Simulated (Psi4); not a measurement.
# BBrF2: single-point calculation

- system: BBrF2, SMILES FB(F)Br
- method: wB97M-V/def2-TZVPP, RKS (Psi4 1.11)

The geometry was optimised with PBE0/def2-TZVP.

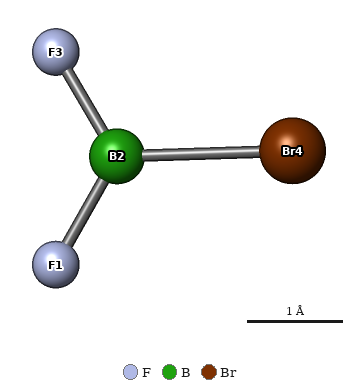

Figure 1. The input geometry (ball-and-stick view, seen at an oblique angle; atoms are numbered from 1 in the order of the input). Bond lengths as drawn: B–Br 1.90 Å and B–F 1.31 Å.

## Summary

```json
{"quantity": "outcome", "value": "converged"}
{"quantity": "total energy", "value": "−2798.752834 hartree"}
{"quantity": "basis functions", "value": "141"}
{"quantity": "HOMO", "value": "−11.40 eV"}
{"quantity": "LUMO", "value": "1.67 eV"}
{"quantity": "dipole moment", "value": "0.23 D"}
{"quantity": "hardware", "value": "2 threads of Intel Xeon (Granite Rapids), 192 GiB of memory available, shared host"}
{"quantity": "wall time", "value": "9.9 s (CPU time 31 s)"}
{"quantity": "peak memory", "value": "2.2 GiB"}
```

## The input (calc.inp)
```
memory 3.3 GB

molecule geom {
  F     -0.35241314    -2.61858971    -0.18376831
  B     -0.21019424    -0.15249145    -0.05256084
  F     -2.27137710     1.18815585    -0.32366662
  Br     2.95032546     1.46212079     0.52443301
  units bohr
  symmetry c1
}

set {
  scf_type df
  dft_radial_points 99
  dft_spherical_points 590
  dft_vv10_postscf true
}

E = energy("wb97m-v/def2-TZVPP")
print_variables()
```

Command:
```bash
psi4 -i calc.inp -o calc.out -n 2
```

## Log
```
Psi4 1.11 release

   => Loading Basis Set <=

    Name: DEF2-TZVPP
    Role: ORBITAL
    Keyword: BASIS

         ---------------------------------------------------------
                                   SCF
                              RKS Reference
                        2 Threads,   3147 MiB Core
         ---------------------------------------------------------

  ==> Geometry <==

    Molecular point group: c1
    Full point group: C1

    Geometry (in Bohr), charge = 0, multiplicity = 1:

       Center              X                  Y                   Z               Mass
    ------------   -----------------  -----------------  -----------------  -----------------
         F           -1.764753504366    -3.295030832028    -0.427414225924    18.998403162730
         B           -1.622534604366    -0.828932572028    -0.296206755924    11.009305360000
         F           -3.683717464366     0.511714727972    -0.567312535924    18.998403162730
         BR           1.537985095634     0.785679667972     0.280787094076    78.918337600000

  Running in c1 symmetry.

  Rotational constants: A =      0.34833  B =      0.09346  C =      0.07369 [cm^-1]
  Rotational constants: A =  10442.78188  B =   2801.93644  C =   2209.18334 [MHz]
  Nuclear repulsion =  222.971664993944955

  Charge       = 0
  Multiplicity = 1
  Electrons    = 58
  Nalpha       = 29
  Nbeta        = 29

  ==> Algorithm <==

  SCF Algorithm Type is DF.
  DIIS enabled.
  MOM disabled.
  Fractional occupation disabled.
  Guess Type is SAD.
  Energy threshold   = 1.00e-06
  Density threshold  = 1.00e-06
  Integral threshold = 1.00e-12

  ==> Primary Basis <==

  Basis Set: DEF2-TZVPP
    Blend: DEF2-TZVPP
    Number of shells: 49
    Number of basis functions: 141
    Number of Cartesian functions: 163
    Spherical Harmonics?: true
    Max angular momentum: 3

  ==> DFT Potential <==

   => LibXC <=

    Version 7.1.2

   => Composite Functional: WB97M-V <=

    wB97M-V Hyb-GGA Exchange-Correlation Functional

    Deriv               =              1
    GGA                 =           TRUE
    Meta                =           TRUE

    Exchange Hybrid     =           TRUE
    MP2 Hybrid          =          FALSE

   => Exchange-Correlation Functionals <=

    1.0000   wB97M-V exchange-correlation functional

   => Exact (HF) Exchange <=

    0.8500            HF,LR [omega = 0.3000]
    0.1500               HF

   => LibXC Density Thresholds  <==

    XC_HYB_MGGA_XC_WB97M_V:  1.00E-13

   => VV10 Non-Local Parameters <=

    VV10 B              =     6.0000E+00
    VV10 C              =     1.0000E-02

   => Molecular Quadrature <=

    Radial Scheme          =       TREUTLER
    Pruning Scheme         =           NONE
    Nuclear Scheme         =       TREUTLER

    Blocking Scheme        =         OCTREE
    BS radius alpha        =              1
    Pruning alpha          =              1
    Radial Points          =             99
    Spherical Points       =            590
    Total Points           =         223763
    Total Blocks           =           1698
    Max Points             =            256
    Max Functions          =            136
    Weights Tolerance      =       1.00E-15

   => Loading Basis Set <=

    Name: (DEF2-TZVPP AUX)
    Role: JKFIT
    Keyword: DF_BASIS_SCF

  ==> Integral Setup <==

  DFHelper Memory: AOs need 0.218 GiB; user supplied 0.643 GiB.
  SCF_SUBTYPE=INCORE selected. In-core MEM_DF algorithm will be used.
  Using in-core AOs.

  ==> MemDFJK: Density-Fitted J/K Matrices <==

    J tasked:                   Yes
    K tasked:                   Yes
    wK tasked:                  Yes
    Omega:                3.000E-01
    Memory [MiB]:               658
    Algorithm:                 Core
    Schwarz Cutoff:           1E-12
    Mask sparsity (%):       4.1547
    Fitting Condition:        1E-10

   => Auxiliary Basis Set <=

  Basis Set: (DEF2-TZVPP AUX)
    Blend: DEF2-UNIVERSAL-JKFIT
    Number of shells: 135
    Number of basis functions: 495
    Number of Cartesian functions: 646
    Spherical Harmonics?: true
    Max angular momentum: 5

  Cached 100.0% of DFT collocation blocks in 1.662 [GiB].

  Minimum eigenvalue in the overlap matrix is 8.1227081884E-04.
  Reciprocal condition number of the overlap matrix is 1.5029664945E-04.
    Using symmetric orthogonalization.

  ==> Pre-Iterations <==

  SCF Guess: Superposition of Atomic Densities via on-the-fly atomic UHF (no occupation information).

   -------------------------
    Irrep   Nso     Nmo
   -------------------------
     A        141     141
   -------------------------
    Total     141     141
   -------------------------

  VV10: post-SCF option active

  ==> Iterations <==

                           Total Energy        Delta E     RMS |[F,P]|

   @DF-RKS iter SAD: -2796.97068645892750   -2.79697e+03   0.00000e+00
   @DF-RKS iter   1: -2798.65889916161950   -1.68821e+00   1.06009e-02 DIIS/ADIIS
   @DF-RKS iter   2: -2798.76507457123989   -1.06175e-01   8.89968e-03 DIIS/ADIIS
   @DF-RKS iter   3: -2798.99322935664122   -2.28155e-01   5.05439e-04 DIIS/ADIIS
   @DF-RKS iter   4: -2798.99464004972469   -1.41069e-03   1.91449e-04 DIIS/ADIIS
   @DF-RKS iter   5: -2798.99484424808270   -2.04198e-04   2.73604e-05 DIIS
   @DF-RKS iter   6: -2798.99485395962029   -9.71154e-06   8.57456e-06 DIIS
   @DF-RKS iter   7: -2798.99485586385435   -1.90423e-06   1.86825e-06 DIIS
   @DF-RKS iter   8: -2798.99485596521208   -1.01358e-07   4.57417e-07 DIIS
  Energy and wave function converged.

  ==> Computing Non-Self-Consistent VV10 Energy Correction <==

  ==> Post-Iterations <==

   Electrons on quadrature grid:
      Ntotal   =   58.0000003085 ; deviation = 3.085e-07

    Orbital Energies [Eh]
    ---------------------

    Doubly Occupied:

       1A   -483.526624     2A    -62.832361     3A    -56.518698
       4A    -56.516943     5A    -56.516434     6A    -24.948407
       7A    -24.948395     8A     -8.915906     9A     -7.066567
      10A     -6.699478    11A     -6.693032    12A     -6.691327
      13A     -2.781226    14A     -2.779367    15A     -2.778058
      16A     -2.772922    17A     -2.772852    18A     -1.406192
      19A     -1.378055    20A     -0.932642    21A     -0.725679
      22A     -0.682015    23A     -0.640171    24A     -0.640128
      25A     -0.579403    26A     -0.566956    27A     -0.502322
      28A     -0.429594    29A     -0.419078

    Virtual:

      30A      0.061486    31A      0.066510    32A      0.140313
      33A      0.147188    34A      0.147700    35A      0.159291
      36A      0.276765    37A      0.279900    38A      0.329935
      39A      0.354447    40A      0.356643    41A      0.383599
      42A      0.403307    43A      0.426769    44A      0.520685
      45A      0.533009    46A      0.556793    47A      0.628582
      48A      0.666936    49A      0.686522    50A      0.697298
      51A      0.714267    52A      0.714682    53A      0.751072
      54A      0.763541    55A      0.789082    56A      0.864833
      57A      0.883314    58A      0.960068    59A      0.988937
      60A      1.007268    61A      1.122590    62A      1.207438
      63A      1.310556    64A      1.317743    65A      1.370515
      66A      1.402593    67A      1.405825    68A      1.421904
      69A      1.552984    70A      1.590604    71A      1.604435
      72A      1.636531    73A      1.680813    74A      1.702897
      75A      1.714853    76A      1.753112    77A      1.772109
      78A      1.826355    79A      1.837705    80A      1.842700
      81A      1.870548    82A      1.874373    83A      1.911823
      84A      1.977923    85A      2.111560    86A      2.181357
      87A      2.277396    88A      2.294984    89A      2.342977
      90A      2.394818    91A      2.557426    92A      2.592848
      93A      2.618259    94A      2.663387    95A      2.829018
      96A      2.829646    97A      2.861569    98A      2.892465
      99A      2.990109   100A      3.077912   101A      3.534958
     102A      3.598212   103A      3.610705   104A      3.882540
     105A      3.991405   106A      4.058933   107A      4.091988
     108A      4.096262   109A      4.190647   110A      4.258801
     111A      4.349765   112A      4.431264   113A      4.464084
     114A      6.938439   115A      6.942847   116A      6.957914
     117A      6.958650   118A      6.989887   119A      7.052889
     120A      7.094395   121A      7.113050   122A      7.163544
     123A      7.165152   124A      7.174663   125A      7.257104
     126A      7.428245   127A      7.547898   128A      7.662402
     129A      8.398700   130A      8.491324   131A      8.527044
     132A      8.539599   133A      8.825761   134A      8.907129
     135A      8.949920   136A      8.976829   137A      9.056722
     138A      9.159100   139A     15.272596   140A     57.495885
     141A     57.721980

    Final Occupation by Irrep:
              A
    DOCC [    29 ]
    NA   [    29 ]
    NB   [    29 ]

  @DF-RKS Final Energy: -2798.75283428975854

   => Energetics <=

    Nuclear Repulsion Energy =            222.9716649939449553
    One-Electron Energy =               -4337.9075644061013008
    Two-Electron Energy =                1407.3469970539831593
    DFT Exchange-Correlation Energy =     -91.4057670001677707
    Empirical Dispersion Energy =           0.0000000000000000
    VV10 Nonlocal Energy =                  0.2418350685830474
    Total Energy =                      -2798.7528342897585389

Computation Completed

Properties will be evaluated at   0.000000,   0.000000,   0.000000 [a0]

Properties computed using the SCF density matrix

 Multipole Moments:

 ------------------------------------------------------------------------------------
     Multipole            Electronic (a.u.)      Nuclear  (a.u.)        Total (a.u.)
 ------------------------------------------------------------------------------------

 L = 1.  Multiply by 2.5417464519 to convert [e a0] to [Debye]
 Dipole X            :          3.3980808           -3.3194334            0.0786474
 Dipole Y            :          1.7358268           -1.6957194            0.0401074
 Dipole Z            :          0.6203957           -0.6060263            0.0143694
 Magnitude           :                                                    0.0894455

 ------------------------------------------------------------------------------------

	total time  =          8 seconds =       0.13 minutes

  Variable Map:
  ----------------------------------------------------------------------------
  "CURRENT ENERGY"              =>   -2798.752834289759
  "CURRENT REFERENCE ENERGY"    =>   -2798.752834289759
  "DD SOLVATION ENERGY"         =>       0.000000000000
  "DFT FUNCTIONAL TOTAL ENERGY" =>   -2798.752834289759
  "DFT TOTAL ENERGY"            =>   -2798.752834289759
  "DFT VV10 ENERGY"             =>       0.241835068583
  "DFT XC ENERGY"               =>     -91.405767000168
  "GRID ELECTRONS ALPHA"        =>      29.000000154231
  "GRID ELECTRONS BETA"         =>      29.000000154231
  "GRID ELECTRONS TOTAL"        =>      58.000000308463
  "NUCLEAR REPULSION ENERGY"    =>     222.971664993945
  "ONE-ELECTRON ENERGY"         =>   -4337.907564406101
  "PCM POLARIZATION ENERGY"     =>       0.000000000000
  "PE ENERGY"                   =>       0.000000000000
  "SCF ITERATION ENERGY"        =>   -2798.994855965212
  "SCF ITERATIONS"              =>       8.000000000000
  "SCF TOTAL ENERGY"            =>   -2798.752834289759
  "TWO-ELECTRON ENERGY"         =>    1407.346997053983
  "XC GRID RADIAL POINTS"       =>      99.000000000000
  "XC GRID SPHERICAL POINTS"    =>     590.000000000000
  "XC GRID TOTAL POINTS"        =>  223763.000000000000

  Array Variable Map:
  ----------------------------------------------------------------------------
  "CURRENT DIPOLE"              =>       0.078647431606 ... 0.014369389444 1 by 3
  "SCF DIPOLE"                  =>       0.078647431606 ... 0.014369389444 1 by 3
  "SCF TOTAL ENERGIES"          =>   -2796.970686458928 ... -2798.994855965212 1 by 9

    Psi4 run time: 0:00:08.59
```

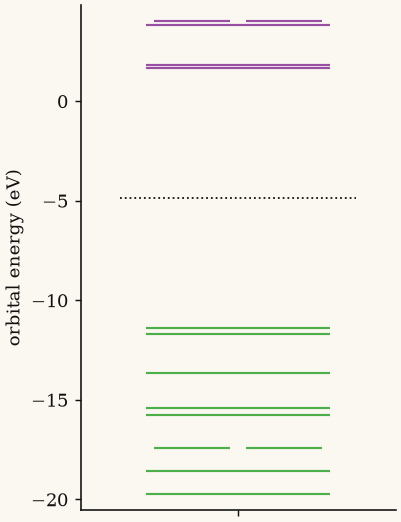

Figure 2. Orbital energies near the frontier; the dotted line parts filled from empty levels, and levels within 0.02 eV of each other stand side by side. Highest filled −11.40 eV, lowest empty 1.67 eV, 13.07 eV apart.
